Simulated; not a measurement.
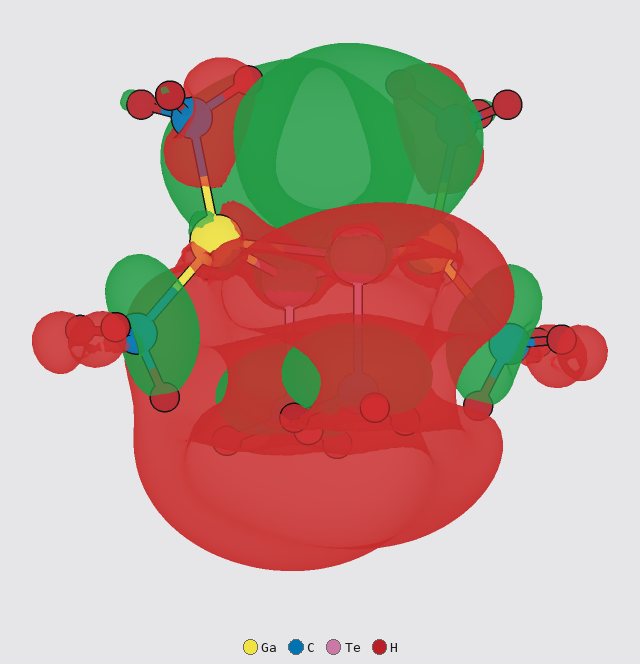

The picture shows: C₆H₁₈Ga₂Te₂. The LUMO at ±0.03 Å⁻³ᐟ² (green and red are the two phases), seen at an oblique angle.

Geometry: PBE0-D4/def2-SVP; core potentials replace the inner electrons of Te.

All numbers below come from RKS PBE0-D4/def2-TZVP.

The calculation's input:

```
crystal:
  periodic: [false, false, false]
  atoms:
    - {symbol: Ga, position_ang: [0.175230, -0.703013, 1.727320]}
    - {symbol: C, position_ang: [-1.365047, -1.878514, 2.121862]}
    - {symbol: C, position_ang: [1.708865, -0.310573, 2.910040]}
    - {symbol: Te, position_ang: [1.284290, -1.485065, -0.639378]}
    - {symbol: C, position_ang: [-0.516925, -2.201697, -1.605689]}
    - {symbol: Ga, position_ang: [0.943206, 1.181364, -1.104923]}
    - {symbol: C, position_ang: [-0.026498, 1.405025, -2.813634]}
    - {symbol: C, position_ang: [2.656745, 2.019416, -0.588789]}
    - {symbol: Te, position_ang: [-0.791603, 1.713985, 0.926176]}
    - {symbol: C, position_ang: [-2.542060, 0.927585, -0.072617]}
    - {symbol: H, position_ang: [-1.848195, -1.552076, 3.056688]}
    - {symbol: H, position_ang: [-2.126392, -1.863047, 1.327550]}
    - {symbol: H, position_ang: [-1.028382, -2.919133, 2.254785]}
    - {symbol: H, position_ang: [2.237754, -1.241057, 3.170547]}
    - {symbol: H, position_ang: [2.431405, 0.370866, 2.435721]}
    - {symbol: H, position_ang: [1.360742, 0.158274, 3.844121]}
    - {symbol: H, position_ang: [-0.263526, -3.126108, -2.139055]}
    - {symbol: H, position_ang: [-1.279587, -2.407757, -0.845511]}
    - {symbol: H, position_ang: [-0.872076, -1.446688, -2.317015]}
    - {symbol: H, position_ang: [-0.205458, 2.476356, -2.998756]}
    - {symbol: H, position_ang: [0.572589, 1.007896, -3.648834]}
    - {symbol: H, position_ang: [-1.002127, 0.895987, -2.818661]}
    - {symbol: H, position_ang: [2.970128, 1.726905, 0.425008]}
    - {symbol: H, position_ang: [3.453472, 1.724985, -1.290388]}
    - {symbol: H, position_ang: [2.566584, 3.116994, -0.614284]}
    - {symbol: H, position_ang: [-3.303883, 0.709687, 0.685507]}
    - {symbol: H, position_ang: [-2.910861, 1.687017, -0.772551]}
    - {symbol: H, position_ang: [-2.278362, 0.012366, -0.615259]}
basis:
  gaussian: {orbitals: def2-TZVP, initial_orbitals: start.molden}
hamiltonian: {xc: pbe0, dispersion: d4}
scf: {omitted_lower_state_checks: [starts]}
output: {orbitals: {seedname: orbitals}}
```

Run with:

```sh
dft run in.yaml --threads 4 --pin off --events-out ev --progress --plain --max-ram 6963MiB
```

**Describe this orbital and give its energy.**

It lies mainly on Te9 (about 25 %), Te4 (about 20 %), C10 (about 10 %) and C5 (about 10 %). Its energy is −0.83 eV.

Time and hardware: the PBE0-D4/def2-TZVP single point behind this (28 atoms in its input) took 39 s (wall time) on 4 threads of Arm Neoverse V2. The host was shared with other jobs. The program was a development build.
